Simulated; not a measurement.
# SiPbI2: what a guessed cell relaxes into

Aim: relax a trial structure of SiPbI2 and see where it ends.

Method: DFT PBE, scalar-relativistic, plane waves, PAW.

### 1 The structure to begin with

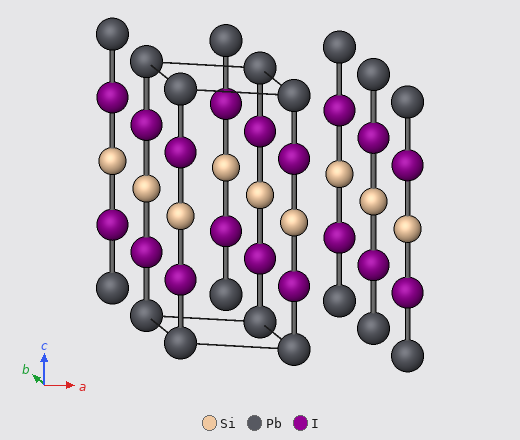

Start, viewed slightly off an axis; silicon light orange, lead dark grey, iodine purple. 2×2×1 cells are drawn. Atoms on the faces are drawn again on the opposite ones.

Coordinates:

```cif
data_structure
_symmetry_space_group_name_H-M 'P 1'
_symmetry_Int_Tables_number 1
_cell_length_a 4.2248
_cell_length_b 4.2248
_cell_length_c 9.4994
_cell_angle_alpha 90.000
_cell_angle_beta 90.000
_cell_angle_gamma 120.000
_cell_volume 146.84
loop_
_atom_site_label
_atom_site_type_symbol
_atom_site_fract_x
_atom_site_fract_y
_atom_site_fract_z
_atom_site_occupancy
Si1 Si 0.00000 0.00000 0.50000 1
Pb1 Pb 0.00000 0.00000 0.00000 1
I1 I 0.00000 0.00000 0.24924 1
I2 I 0.00000 0.00000 0.75076 1
```

The cell is invented: random cell by space group and Wyckoff sites (P6/mmm, No. 191). Lengths come from tabulated atomic sizes and are only a guess.

### 2 A first look at the guess

Contents of input.yaml:

```yaml
crystal:
  lattice:
    - [4.22479338, 0.0, 0.0]
    - [-2.11239669, 3.65877839, 0.0]
    - [0.0, 0.0, 9.49940803]
  atoms:
    - { symbol: Si, position: [0.0, 0.0, 0.5] }
    - { symbol: Pb, position: [0.0, 0.0, 0.0] }
    - { symbol: I, position: [0.0, 0.0, 0.24924036] }
    - { symbol: I, position: [0.0, 0.0, 0.75075964] }
basis:
  ecutwfc: 420
kpoints:
  mp_grid: { grid: [6, 6, 2] }
hamiltonian:
  xc: pbe
scf:
  occupations: { method: gaussian, width: 0.1 }
  lower_state_search: "off"
output:
  forces: true
  stress: true
  eigenvalues: true
```

Command:

```console
$ dft run input.yaml --threads 1 --pin off --max-ram 2560MiB --backend cpu --events-out ev --progress --plain --runs-dir out
```

The program printed (excerpt; [...] marks lines left out):

```text
Warning: RAYON_NUM_THREADS=1 ignored (pool sized by the plan → 1); use --threads N
[...]
Pseudopotentials: kind: paw
Pseudopotential: Si, paw, valence charge 4, recommended cutoff 420 eV (normal), Si.paw
Pseudopotential: Pb, paw, valence charge 14, recommended cutoff 420 eV (normal), Pb.paw
Pseudopotential: I, paw, valence charge 17, recommended cutoff 420 eV (normal), I.paw
Functional definition: PBE
[...]
Crystal: 4 atoms, lattice volume = 146.838 Å³
Basis set: ecut = 420 eV, 2869 PW (Γ), exchange–correlation on 60×60×128 points (8 copies of the dense FFT grid, shifted against one another)
Bands: 32, of which v1, the nominal top of the filled ones, is band 26 counted from 1 (25 counted from 0)
Symmetry: 24 space group operations
[...]
SCF converged after 7 iterations
Free energy (F): -27561.052700 eV
[...]
E sigma→0 (E₀):  -27561.048592 eV
Entropy (-TS):   -0.008216 eV (-2.054 meV/atom)
Fermi energy:    7.040018 eV
[...]
--- Forces (eV/Å), atoms counted from 1 ---
  atom   1  Si     0.00000000     0.00000000     0.00000000
  atom   2  Pb     0.00000000     0.00000000     0.00000000
  atom   3  I      0.00000000     0.00000000     6.31136743
  atom   4  I      0.00000000    -0.00000000    -6.31136743
[...]
--- Stress (GPa, compression-positive) ---
       -2.897983       0.000000      -0.000000
       -0.000000      -2.897983      -0.000000
       -0.000000      -0.000000      61.861204
  P = ⅓ Tr σ = 18.6884 GPa (186.884 kbar)
--- Band table (eV; the first three rows and the last of 14) ---
[...]
```

Wall time 4.5 s (1 thread of Intel Xeon Platinum 8259CL at 2.50GHz (Skylake/Cascade Lake), shared host); peak memory 0.45 GiB.

The probe gives pressure 18.7 GPa, largest force 6.31 eV/Å, gap on this mesh none (metal). A cheap, loose relaxation comes first.

(Continued in part 2 of 4.)
